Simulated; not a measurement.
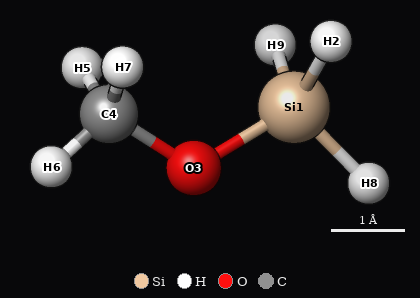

Fig. 1: The structure as given in the input (ball-and-stick view, seen at a tilt; atoms are numbered from 1 in the order of the input). Bond lengths as drawn: C–H 1.10 to 1.11 Å, C–O 1.43 Å, H–Si 1.49 to 1.51 Å and O–Si 1.67 Å.

# Molecular dynamics, with input and output: CH6OSi (part 1 of 2)

The run: molecular dynamics of CH6OSi. Method and program: RKS PBE-D4/6-31G*.

It belongs to a series of runs on one base structure; here: dynamics from the start. Figures and captions count atoms from 1; the log counts them from 0 in places.

Output
```
Engine: dft, aarch64-unknown-linux-gnu
Functional definition: PBE
  parameter kappa = 0.804
  parameter beta = 0.06672455060314922
  exchange = pbe_x(kappa = kappa, mu = beta*pi^2/3)
  correlation = pbe_c(beta = beta)
780 factors; their error is unknown
mean field evaluation 1: about -11046.0863 eV, gradient 5.0e1 eV
mean field evaluation 2: about -11025.2557 eV, gradient 1.1e2 eV
mean field evaluation 4: about -11051.0538 eV, gradient 7.5e0 eV
mean field evaluation 8: about -11051.1666 eV, gradient 5.1e-2 eV
mean field evaluation 16: about -11051.1059 eV, gradient 3.1e-5 eV
mean field -11051.10588835 eV, -406.1206506881 hartree, gradient 3.1e-5 eV, S^2 0.000000; 0 other end points of the search recorded, 0 dependent functions left out
the calculation of the forces begins
reference -11051.10591851 eV, -406.1206517966 hartree; 17, 17 occupied and 44, 44 virtual orbitals, 780 factors
md step     0: t =     0.00 fs  T =   444.4 K  F+E_penalty+E_count = -11051.23623340 eV  E_kin = 0.517040 eV  (24 SCF iters)
these checks for a lower state are left out or cut short: starts, cluster_reference, orbital_swaps, neighbouring_geometries, increment
780 factors; their error is unknown
mean field -11051.10123476 eV, -406.1204796720 hartree, gradient 1.4e-5 eV, S^2 0.000000; 0 other end points of the search recorded, 0 dependent functions left out
the calculation of the forces begins
reference -11051.10126488 eV, -406.1204807789 hartree; 17, 17 occupied and 44, 44 virtual orbitals, 780 factors
md step     1: t =     0.50 fs  T =   453.7 K  F+E_penalty+E_count = -11051.23160138 eV  E_kin = 0.527827 eV  (27 SCF iters, 3 dispersion substeps)
[... from here on the SCF iterations and repeated set-up lines of each step are left out, up to the last step ...]
md step     2: t =     1.00 fs  T =   454.1 K  F+E_penalty+E_count = -11051.21866348 eV  E_kin = 0.528228 eV  (27 SCF iters, 3 dispersion substeps)
md step     3: t =     1.50 fs  T =   442.2 K  F+E_penalty+E_count = -11051.20010437 eV  E_kin = 0.514477 eV  (27 SCF iters, 3 dispersion substeps)
md step     4: t =     2.00 fs  T =   435.5 K  F+E_penalty+E_count = -11051.17830915 eV  E_kin = 0.506633 eV  (26 SCF iters, 3 dispersion substeps)
md step     5: t =     2.50 fs  T =   410.0 K  F+E_penalty+E_count = -11051.15476766 eV  E_kin = 0.477004 eV  (27 SCF iters, 3 dispersion substeps)
md step     6: t =     3.00 fs  T =   399.1 K  F+E_penalty+E_count = -11051.13229891 eV  E_kin = 0.464287 eV  (27 SCF iters, 3 dispersion substeps)
md step     7: t =     3.50 fs  T =   381.1 K  F+E_penalty+E_count = -11051.11220779 eV  E_kin = 0.443295 eV  (27 SCF iters, 3 dispersion substeps)
md step     8: t =     4.00 fs  T =   329.1 K  F+E_penalty+E_count = -11051.09429226 eV  E_kin = 0.382799 eV  (26 SCF iters, 3 dispersion substeps)
md step     9: t =     4.50 fs  T =   315.4 K  F+E_penalty+E_count = -11051.07817639 eV  E_kin = 0.366934 eV  (26 SCF iters, 3 dispersion substeps)
md step    10: t =     5.00 fs  T =   273.1 K  F+E_penalty+E_count = -11051.06480877 eV  E_kin = 0.317710 eV  (26 SCF iters, 3 dispersion substeps)
md step    11: t =     5.50 fs  T =   289.8 K  F+E_penalty+E_count = -11051.05491044 eV  E_kin = 0.337191 eV  (26 SCF iters, 3 dispersion substeps)
md step    12: t =     6.00 fs  T =   276.9 K  F+E_penalty+E_count = -11051.04675879 eV  E_kin = 0.322097 eV  (27 SCF iters, 3 dispersion substeps)
md step    13: t =     6.50 fs  T =   282.8 K  F+E_penalty+E_count = -11051.03908822 eV  E_kin = 0.328948 eV  (27 SCF iters, 3 dispersion substeps)
md step    14: t =     7.00 fs  T =   271.1 K  F+E_penalty+E_count = -11051.03181691 eV  E_kin = 0.315415 eV  (28 SCF iters, 3 dispersion substeps)
md step    15: t =     7.50 fs  T =   264.6 K  F+E_penalty+E_count = -11051.02499404 eV  E_kin = 0.307875 eV  (27 SCF iters, 3 dispersion substeps)
md step    16: t =     8.00 fs  T =   253.0 K  F+E_penalty+E_count = -11051.01709080 eV  E_kin = 0.294363 eV  (26 SCF iters, 3 dispersion substeps)
md step    17: t =     8.50 fs  T =   239.5 K  F+E_penalty+E_count = -11051.00764334 eV  E_kin = 0.278674 eV  (28 SCF iters, 3 dispersion substeps)
md step    18: t =     9.00 fs  T =   226.8 K  F+E_penalty+E_count = -11050.99997727 eV  E_kin = 0.263880 eV  (26 SCF iters, 3 dispersion substeps)
md step    19: t =     9.50 fs  T =   222.0 K  F+E_penalty+E_count = -11050.99696489 eV  E_kin = 0.258208 eV  (27 SCF iters, 3 dispersion substeps)
md step    20: t =    10.00 fs  T =   220.5 K  F+E_penalty+E_count = -11050.99909114 eV  E_kin = 0.256485 eV  (28 SCF iters, 3 dispersion substeps)
md step    21: t =    10.50 fs  T =   232.6 K  F+E_penalty+E_count = -11051.00385532 eV  E_kin = 0.270576 eV  (28 SCF iters, 3 dispersion substeps)
md step    22: t =    11.00 fs  T =   221.0 K  F+E_penalty+E_count = -11051.00959390 eV  E_kin = 0.257078 eV  (27 SCF iters, 3 dispersion substeps)
md step    23: t =    11.50 fs  T =   229.4 K  F+E_penalty+E_count = -11051.01597454 eV  E_kin = 0.266869 eV  (28 SCF iters, 3 dispersion substeps)
md step    24: t =    12.00 fs  T =   241.8 K  F+E_penalty+E_count = -11051.02219725 eV  E_kin = 0.281269 eV  (27 SCF iters, 3 dispersion substeps)
md step    25: t =    12.50 fs  T =   239.8 K  F+E_penalty+E_count = -11051.02728917 eV  E_kin = 0.278934 eV  (27 SCF iters, 3 dispersion substeps)
md step    26: t =    13.00 fs  T =   264.0 K  F+E_penalty+E_count = -11051.03233584 eV  E_kin = 0.307080 eV  (27 SCF iters, 3 dispersion substeps)
md step    27: t =    13.50 fs  T =   286.2 K  F+E_penalty+E_count = -11051.03771625 eV  E_kin = 0.332896 eV  (27 SCF iters, 3 dispersion substeps)
md step    28: t =    14.00 fs  T =   283.1 K  F+E_penalty+E_count = -11051.04185515 eV  E_kin = 0.329331 eV  (28 SCF iters, 3 dispersion substeps)
md step    29: t =    14.50 fs  T =   301.2 K  F+E_penalty+E_count = -11051.04374482 eV  E_kin = 0.350418 eV  (28 SCF iters, 3 dispersion substeps)
md step    30: t =    15.00 fs  T =   299.4 K  F+E_penalty+E_count = -11051.04501232 eV  E_kin = 0.348288 eV  (28 SCF iters, 3 dispersion substeps)
md step    31: t =    15.50 fs  T =   287.1 K  F+E_penalty+E_count = -11051.04756683 eV  E_kin = 0.333947 eV  (28 SCF iters, 3 dispersion substeps)
md step    32: t =    16.00 fs  T =   290.7 K  F+E_penalty+E_count = -11051.05243603 eV  E_kin = 0.338161 eV  (28 SCF iters, 3 dispersion substeps)
md step    33: t =    16.50 fs  T =   306.0 K  F+E_penalty+E_count = -11051.05963506 eV  E_kin = 0.355995 eV  (27 SCF iters, 3 dispersion substeps)
md step    34: t =    17.00 fs  T =   305.4 K  F+E_penalty+E_count = -11051.06707812 eV  E_kin = 0.355239 eV  (28 SCF iters, 3 dispersion substeps)
md step    35: t =    17.50 fs  T =   295.8 K  F+E_penalty+E_count = -11051.07302292 eV  E_kin = 0.344101 eV  (28 SCF iters, 3 dispersion substeps)
md step    36: t =    18.00 fs  T =   305.8 K  F+E_penalty+E_count = -11051.07399286 eV  E_kin = 0.355696 eV  (27 SCF iters, 3 dispersion substeps)
md step    37: t =    18.50 fs  T =   297.6 K  F+E_penalty+E_count = -11051.06695413 eV  E_kin = 0.346250 eV  (26 SCF iters, 3 dispersion substeps)
md step    38: t =    19.00 fs  T =   269.1 K  F+E_penalty+E_count = -11051.05287736 eV  E_kin = 0.313031 eV  (27 SCF iters, 3 dispersion substeps)
md step    39: t =    19.50 fs  T =   255.3 K  F+E_penalty+E_count = -11051.03383276 eV  E_kin = 0.296970 eV  (27 SCF iters, 3 dispersion substeps)
md step    40: t =    20.00 fs  T =   235.8 K  F+E_penalty+E_count = -11051.01385407 eV  E_kin = 0.274338 eV  (27 SCF iters, 3 dispersion substeps)
md step    41: t =    20.50 fs  T =   213.2 K  F+E_penalty+E_count = -11050.99968098 eV  E_kin = 0.247980 eV  (27 SCF iters, 3 dispersion substeps)
md step    42: t =    21.00 fs  T =   206.9 K  F+E_penalty+E_count = -11050.99506891 eV  E_kin = 0.240717 eV  (27 SCF iters, 3 dispersion substeps)
md step    43: t =    21.50 fs  T =   204.7 K  F+E_penalty+E_count = -11050.99891204 eV  E_kin = 0.238104 eV  (27 SCF iters, 3 dispersion substeps)
md step    44: t =    22.00 fs  T =   221.6 K  F+E_penalty+E_count = -11051.00835303 eV  E_kin = 0.257754 eV  (28 SCF iters, 3 dispersion substeps)
md step    45: t =    22.50 fs  T =   236.0 K  F+E_penalty+E_count = -11051.02235728 eV  E_kin = 0.274585 eV  (28 SCF iters, 3 dispersion substeps)
md step    46: t =    23.00 fs  T =   247.7 K  F+E_penalty+E_count = -11051.03682487 eV  E_kin = 0.288119 eV  (28 SCF iters, 3 dispersion substeps)
md step    47: t =    23.50 fs  T =   254.4 K  F+E_penalty+E_count = -11051.04716446 eV  E_kin = 0.295951 eV  (28 SCF iters, 3 dispersion substeps)
md step    48: t =    24.00 fs  T =   251.2 K  F+E_penalty+E_count = -11051.05173517 eV  E_kin = 0.292176 eV  (28 SCF iters, 3 dispersion substeps)
md step    49: t =    24.50 fs  T =   271.8 K  F+E_penalty+E_count = -11051.04974650 eV  E_kin = 0.316164 eV  (28 SCF iters, 3 dispersion substeps)
md step    50: t =    25.00 fs  T =   249.4 K  F+E_penalty+E_count = -11051.04289346 eV  E_kin = 0.290169 eV  (28 SCF iters, 3 dispersion substeps)
md step    51: t =    25.50 fs  T =   262.9 K  F+E_penalty+E_count = -11051.03346917 eV  E_kin = 0.305856 eV  (28 SCF iters, 3 dispersion substeps)
md step    52: t =    26.00 fs  T =   248.2 K  F+E_penalty+E_count = -11051.02455301 eV  E_kin = 0.288712 eV  (28 SCF iters, 3 dispersion substeps)
md step    53: t =    26.50 fs  T =   258.4 K  F+E_penalty+E_count = -11051.01972949 eV  E_kin = 0.300601 eV  (27 SCF iters, 3 dispersion substeps)
md step    54: t =    27.00 fs  T =   286.1 K  F+E_penalty+E_count = -11051.01895460 eV  E_kin = 0.332804 eV  (27 SCF iters, 3 dispersion substeps)
md step    55: t =    27.50 fs  T =   286.4 K  F+E_penalty+E_count = -11051.02498232 eV  E_kin = 0.333171 eV  (26 SCF iters, 3 dispersion substeps)
md step    56: t =    28.00 fs  T =   299.1 K  F+E_penalty+E_count = -11051.03736465 eV  E_kin = 0.347953 eV  (26 SCF iters, 3 dispersion substeps)
md step    57: t =    28.50 fs  T =   325.9 K  F+E_penalty+E_count = -11051.05292908 eV  E_kin = 0.379135 eV  (27 SCF iters, 3 dispersion substeps)
md step    58: t =    29.00 fs  T =   359.3 K  F+E_penalty+E_count = -11051.06871835 eV  E_kin = 0.418027 eV  (26 SCF iters, 3 dispersion substeps)
md step    59: t =    29.50 fs  T =   370.9 K  F+E_penalty+E_count = -11051.07935484 eV  E_kin = 0.431435 eV  (26 SCF iters, 3 dispersion substeps)
md step    60: t =    30.00 fs  T =   352.3 K  F+E_penalty+E_count = -11051.08147479 eV  E_kin = 0.409877 eV  (27 SCF iters, 3 dispersion substeps)
md step    61: t =    30.50 fs  T =   366.5 K  F+E_penalty+E_count = -11051.07480860 eV  E_kin = 0.426310 eV  (27 SCF iters, 3 dispersion substeps)
md step    62: t =    31.00 fs  T =   347.4 K  F+E_penalty+E_count = -11051.06222676 eV  E_kin = 0.404153 eV  (27 SCF iters, 3 dispersion substeps)
md step    63: t =    31.50 fs  T =   349.0 K  F+E_penalty+E_count = -11051.04888984 eV  E_kin = 0.405951 eV  (27 SCF iters, 3 dispersion substeps)
md step    64: t =    32.00 fs  T =   363.8 K  F+E_penalty+E_count = -11051.03908771 eV  E_kin = 0.423189 eV  (27 SCF iters, 3 dispersion substeps)
md step    65: t =    32.50 fs  T =   350.6 K  F+E_penalty+E_count = -11051.03285591 eV  E_kin = 0.407907 eV  (27 SCF iters, 3 dispersion substeps)
md step    66: t =    33.00 fs  T =   320.3 K  F+E_penalty+E_count = -11051.03040821 eV  E_kin = 0.372616 eV  (27 SCF iters, 3 dispersion substeps)
md step    67: t =    33.50 fs  T =   326.9 K  F+E_penalty+E_count = -11051.02946650 eV  E_kin = 0.380316 eV  (28 SCF iters, 3 dispersion substeps)
md step    68: t =    34.00 fs  T =   305.9 K  F+E_penalty+E_count = -11051.02542382 eV  E_kin = 0.355918 eV  (28 SCF iters, 3 dispersion substeps)
md step    69: t =    34.50 fs  T =   290.2 K  F+E_penalty+E_count = -11051.01481548 eV  E_kin = 0.337567 eV  (28 SCF iters, 3 dispersion substeps)
md step    70: t =    35.00 fs  T =   304.8 K  F+E_penalty+E_count = -11050.99621666 eV  E_kin = 0.354583 eV  (27 SCF iters, 3 dispersion substeps)
md step    71: t =    35.50 fs  T =   268.4 K  F+E_penalty+E_count = -11050.97197470 eV  E_kin = 0.312264 eV  (27 SCF iters, 3 dispersion substeps)
md step    72: t =    36.00 fs  T =   244.8 K  F+E_penalty+E_count = -11050.94916649 eV  E_kin = 0.284753 eV  (27 SCF iters, 3 dispersion substeps)
md step    73: t =    36.50 fs  T =   228.2 K  F+E_penalty+E_count = -11050.93268022 eV  E_kin = 0.265495 eV  (27 SCF iters, 3 dispersion substeps)
md step    74: t =    37.00 fs  T =   220.3 K  F+E_penalty+E_count = -11050.92315787 eV  E_kin = 0.256264 eV  (28 SCF iters, 3 dispersion substeps)
md step    75: t =    37.50 fs  T =   218.8 K  F+E_penalty+E_count = -11050.92044453 eV  E_kin = 0.254551 eV  (28 SCF iters, 3 dispersion substeps)
md step    76: t =    38.00 fs  T =   204.0 K  F+E_penalty+E_count = -11050.92455020 eV  E_kin = 0.237338 eV  (26 SCF iters, 3 dispersion substeps)
md step    77: t =    38.50 fs  T =   208.6 K  F+E_penalty+E_count = -11050.93459965 eV  E_kin = 0.242625 eV  (28 SCF iters, 3 dispersion substeps)
md step    78: t =    39.00 fs  T =   235.9 K  F+E_penalty+E_count = -11050.94601369 eV  E_kin = 0.274484 eV  (28 SCF iters, 3 dispersion substeps)
md step    79: t =    39.50 fs  T =   270.1 K  F+E_penalty+E_count = -11050.95322176 eV  E_kin = 0.314234 eV  (28 SCF iters, 3 dispersion substeps)
md step    80: t =    40.00 fs  T =   262.4 K  F+E_penalty+E_count = -11050.95412434 eV  E_kin = 0.305211 eV  (28 SCF iters, 3 dispersion substeps)
md step    81: t =    40.50 fs  T =   270.2 K  F+E_penalty+E_count = -11050.95049343 eV  E_kin = 0.314351 eV  (27 SCF iters, 3 dispersion substeps)
md step    82: t =    41.00 fs  T =   256.3 K  F+E_penalty+E_count = -11050.94668662 eV  E_kin = 0.298118 eV  (26 SCF iters, 3 dispersion substeps)
md step    83: t =    41.50 fs  T =   241.4 K  F+E_penalty+E_count = -11050.94481079 eV  E_kin = 0.280791 eV  (28 SCF iters, 3 dispersion substeps)
md step    84: t =    42.00 fs  T =   225.2 K  F+E_penalty+E_count = -11050.94593797 eV  E_kin = 0.262006 eV  (28 SCF iters, 3 dispersion substeps)
md step    85: t =    42.50 fs  T =   238.7 K  F+E_penalty+E_count = -11050.95044931 eV  E_kin = 0.277673 eV  (27 SCF iters, 3 dispersion substeps)
md step    86: t =    43.00 fs  T =   233.2 K  F+E_penalty+E_count = -11050.95564871 eV  E_kin = 0.271311 eV  (27 SCF iters, 3 dispersion substeps)
md step    87: t =    43.50 fs  T =   239.2 K  F+E_penalty+E_count = -11050.96136705 eV  E_kin = 0.278237 eV  (27 SCF iters, 3 dispersion substeps)
md step    88: t =    44.00 fs  T =   250.0 K  F+E_penalty+E_count = -11050.96793274 eV  E_kin = 0.290777 eV  (27 SCF iters, 3 dispersion substeps)
md step    89: t =    44.50 fs  T =   256.8 K  F+E_penalty+E_count = -11050.97389923 eV  E_kin = 0.298780 eV  (27 SCF iters, 3 dispersion substeps)
md step    90: t =    45.00 fs  T =   280.5 K  F+E_penalty+E_count = -11050.98115715 eV  E_kin = 0.326303 eV  (27 SCF iters, 3 dispersion substeps)
md step    91: t =    45.50 fs  T =   294.8 K  F+E_penalty+E_count = -11050.98895647 eV  E_kin = 0.342910 eV  (27 SCF iters, 3 dispersion substeps)
md step    92: t =    46.00 fs  T =   310.9 K  F+E_penalty+E_count = -11050.99361974 eV  E_kin = 0.361688 eV  (27 SCF iters, 3 dispersion substeps)
md step    93: t =    46.50 fs  T =   320.6 K  F+E_penalty+E_count = -11050.99606271 eV  E_kin = 0.372967 eV  (26 SCF iters, 3 dispersion substeps)
md step    94: t =    47.00 fs  T =   311.6 K  F+E_penalty+E_count = -11050.99820907 eV  E_kin = 0.362552 eV  (27 SCF iters, 3 dispersion substeps)
md step    95: t =    47.50 fs  T =   318.9 K  F+E_penalty+E_count = -11050.99665997 eV  E_kin = 0.371007 eV  (27 SCF iters, 3 dispersion substeps)
md step    96: t =    48.00 fs  T =   310.9 K  F+E_penalty+E_count = -11050.99224958 eV  E_kin = 0.361662 eV  (24 SCF iters, 3 dispersion substeps)
md step    97: t =    48.50 fs  T =   293.1 K  F+E_penalty+E_count = -11050.98717649 eV  E_kin = 0.340938 eV  (27 SCF iters, 3 dispersion substeps)
md step    98: t =    49.00 fs  T =   285.3 K  F+E_penalty+E_count = -11050.98060499 eV  E_kin = 0.331861 eV  (27 SCF iters, 3 dispersion substeps)
md step    99: t =    49.50 fs  T =   277.2 K  F+E_penalty+E_count = -11050.97260390 eV  E_kin = 0.322535 eV  (27 SCF iters, 3 dispersion substeps)
md step   100: t =    50.00 fs  T =   276.5 K  F+E_penalty+E_count = -11050.96302132 eV  E_kin = 0.321669 eV  (27 SCF iters, 3 dispersion substeps)
md step   101: t =    50.50 fs  T =   293.4 K  F+E_penalty+E_count = -11050.95284287 eV  E_kin = 0.341346 eV  (27 SCF iters, 3 dispersion substeps)
md step   102: t =    51.00 fs  T =   269.5 K  F+E_penalty+E_count = -11050.94470604 eV  E_kin = 0.313547 eV  (27 SCF iters, 3 dispersion substeps)
md step   103: t =    51.50 fs  T =   235.6 K  F+E_penalty+E_count = -11050.94036646 eV  E_kin = 0.274042 eV  (26 SCF iters, 3 dispersion substeps)
md step   104: t =    52.00 fs  T =   231.4 K  F+E_penalty+E_count = -11050.93923907 eV  E_kin = 0.269172 eV  (27 SCF iters, 3 dispersion substeps)
md step   105: t =    52.50 fs  T =   241.2 K  F+E_penalty+E_count = -11050.94488122 eV  E_kin = 0.280655 eV  (27 SCF iters, 3 dispersion substeps)
md step   106: t =    53.00 fs  T =   257.1 K  F+E_penalty+E_count = -11050.95966042 eV  E_kin = 0.299082 eV  (27 SCF iters, 3 dispersion substeps)
md step   107: t =    53.50 fs  T =   278.0 K  F+E_penalty+E_count = -11050.97878759 eV  E_kin = 0.323446 eV  (27 SCF iters, 3 dispersion substeps)
md step   108: t =    54.00 fs  T =   317.1 K  F+E_penalty+E_count = -11050.99794531 eV  E_kin = 0.368942 eV  (26 SCF iters, 3 dispersion substeps)
md step   109: t =    54.50 fs  T =   334.2 K  F+E_penalty+E_count = -11051.01157305 eV  E_kin = 0.388760 eV  (27 SCF iters, 3 dispersion substeps)
md step   110: t =    55.00 fs  T =   340.8 K  F+E_penalty+E_count = -11051.02172990 eV  E_kin = 0.396516 eV  (27 SCF iters, 3 dispersion substeps)
md step   111: t =    55.50 fs  T =   342.9 K  F+E_penalty+E_count = -11051.02692265 eV  E_kin = 0.398930 eV  (27 SCF iters, 3 dispersion substeps)
md step   112: t =    56.00 fs  T =   333.8 K  F+E_penalty+E_count = -11051.02523188 eV  E_kin = 0.388314 eV  (27 SCF iters, 3 dispersion substeps)
md step   113: t =    56.50 fs  T =   335.6 K  F+E_penalty+E_count = -11051.01921749 eV  E_kin = 0.390464 eV  (27 SCF iters, 3 dispersion substeps)
md step   114: t =    57.00 fs  T =   330.1 K  F+E_penalty+E_count = -11051.00883316 eV  E_kin = 0.383983 eV  (25 SCF iters, 3 dispersion substeps)
md step   115: t =    57.50 fs  T =   317.7 K  F+E_penalty+E_count = -11050.99627298 eV  E_kin = 0.369574 eV  (27 SCF iters, 3 dispersion substeps)
md step   116: t =    58.00 fs  T =   335.5 K  F+E_penalty+E_count = -11050.98367026 eV  E_kin = 0.390297 eV  (27 SCF iters, 3 dispersion substeps)
md step   117: t =    58.50 fs  T =   286.4 K  F+E_penalty+E_count = -11050.97248031 eV  E_kin = 0.333155 eV  (27 SCF iters, 3 dispersion substeps)
md step   118: t =    59.00 fs  T =   280.5 K  F+E_penalty+E_count = -11050.96423402 eV  E_kin = 0.326301 eV  (28 SCF iters, 3 dispersion substeps)
md step   119: t =    59.50 fs  T =   302.5 K  F+E_penalty+E_count = -11050.95752591 eV  E_kin = 0.351899 eV  (28 SCF iters, 3 dispersion substeps)
md step   120: t =    60.00 fs  T =   309.2 K  F+E_penalty+E_count = -11050.95322449 eV  E_kin = 0.359709 eV  (28 SCF iters, 3 dispersion substeps)
md step   121: t =    60.50 fs  T =   314.2 K  F+E_penalty+E_count = -11050.95261505 eV  E_kin = 0.365533 eV  (27 SCF iters, 3 dispersion substeps)
md step   122: t =    61.00 fs  T =   321.7 K  F+E_penalty+E_count = -11050.95275392 eV  E_kin = 0.374217 eV  (26 SCF iters, 3 dispersion substeps)
md step   123: t =    61.50 fs  T =   315.0 K  F+E_penalty+E_count = -11050.94945159 eV  E_kin = 0.366421 eV  (27 SCF iters, 3 dispersion substeps)
md step   124: t =    62.00 fs  T =   281.1 K  F+E_penalty+E_count = -11050.94112748 eV  E_kin = 0.327018 eV  (27 SCF iters, 3 dispersion substeps)
md step   125: t =    62.50 fs  T =   281.8 K  F+E_penalty+E_count = -11050.92607169 eV  E_kin = 0.327884 eV  (27 SCF iters, 3 dispersion substeps)
md step   126: t =    63.00 fs  T =   258.3 K  F+E_penalty+E_count = -11050.90532117 eV  E_kin = 0.300438 eV  (27 SCF iters, 3 dispersion substeps)
md step   127: t =    63.50 fs  T =   262.4 K  F+E_penalty+E_count = -11050.88054575 eV  E_kin = 0.305307 eV  (28 SCF iters, 3 dispersion substeps)
md step   128: t =    64.00 fs  T =   237.4 K  F+E_penalty+E_count = -11050.85674264 eV  E_kin = 0.276187 eV  (27 SCF iters, 3 dispersion substeps)
md step   129: t =    64.50 fs  T =   240.7 K  F+E_penalty+E_count = -11050.84069571 eV  E_kin = 0.279971 eV  (28 SCF iters, 3 dispersion substeps)
md step   130: t =    65.00 fs  T =   235.4 K  F+E_penalty+E_count = -11050.83383306 eV  E_kin = 0.273822 eV  (29 SCF iters, 3 dispersion substeps)
md step   131: t =    65.50 fs  T =   245.0 K  F+E_penalty+E_count = -11050.83664801 eV  E_kin = 0.284968 eV  (27 SCF iters, 3 dispersion substeps)
md step   132: t =    66.00 fs  T =   259.4 K  F+E_penalty+E_count = -11050.84615020 eV  E_kin = 0.301775 eV  (28 SCF iters, 3 dispersion substeps)
```

Time and hardware: the PBE-D4/6-31G* dynamics run behind this (9 atoms in its input) took 4.1 min on one thread of Arm Neoverse V2, with a peak memory of 0.11 GiB. The command was `dft run input.yaml --threads 1 --pin off --max-ram 2048MiB --backend cpu --events-out ev --progress --plain --runs-dir out`. The host was shared, and the program was a development build.
